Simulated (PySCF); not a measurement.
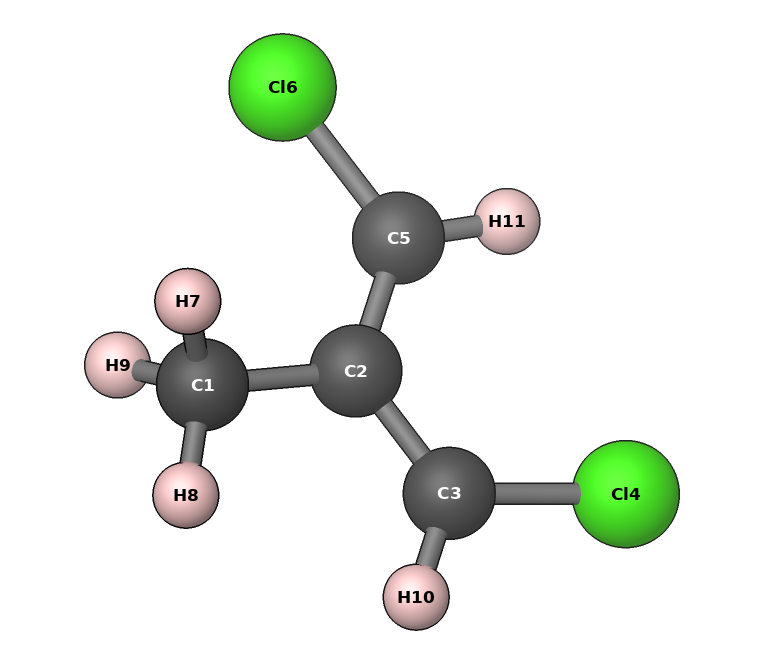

State: neutral, doublet. The geometry was computed by an optimisation with GFN2-xTB. No frequency run is at hand to confirm it as a minimum. Computed with UKS B3LYP, pcH-1 on C Cl H, non-relativistic (PySCF 2.14.0). Fermi-contact and spin-dipolar terms alone, no spin-orbit part.

**Which nucleus has the largest dipolar (anisotropic) hyperfine coupling?**

13C at C5: principal values −51.4, −50.0, 101.4 MHz.

List the isotropic and dipolar parts for the nuclei with the largest dipolar parts, one of each equivalent set.

```json
{"atom": "C5", "isotope": "13C", "a_iso (MHz)": "61.3", "dipolar part (MHz)": "−51.4, −50.0, 101.4"}
{"atom": "C3", "isotope": "13C", "a_iso (MHz)": "62.1", "dipolar part (MHz)": "−51.2, −49.1, 100.3"}
{"atom": "Cl6", "isotope": "35Cl", "a_iso (MHz)": "4.1", "dipolar part (MHz)": "−22.6, −15.2, 37.8"}
{"atom": "Cl4", "isotope": "35Cl", "a_iso (MHz)": "2.7", "dipolar part (MHz)": "−17.7, −10.8, 28.5"}
{"atom": "C2", "isotope": "13C", "a_iso (MHz)": "−46.8", "dipolar part (MHz)": "−28.5, 11.8, 16.8"}
{"atom": "H10", "isotope": "1H", "a_iso (MHz)": "−42.0", "dipolar part (MHz)": "−23.9, −0.9, 24.8"}
{"atom": "H11", "isotope": "1H", "a_iso (MHz)": "−41.2", "dipolar part (MHz)": "−20.6, −2.1, 22.8"}
{"atom": "H8", "isotope": "1H", "a_iso (MHz)": "−2.1", "dipolar part (MHz)": "−2.1, −1.7, 3.8"}
```

The PySCF run behind this (11 atoms in its input) took 53 s of wall time on one thread of Arm Neoverse V2, with a peak memory of 0.75 GiB. The host was shared, so the time is rough.
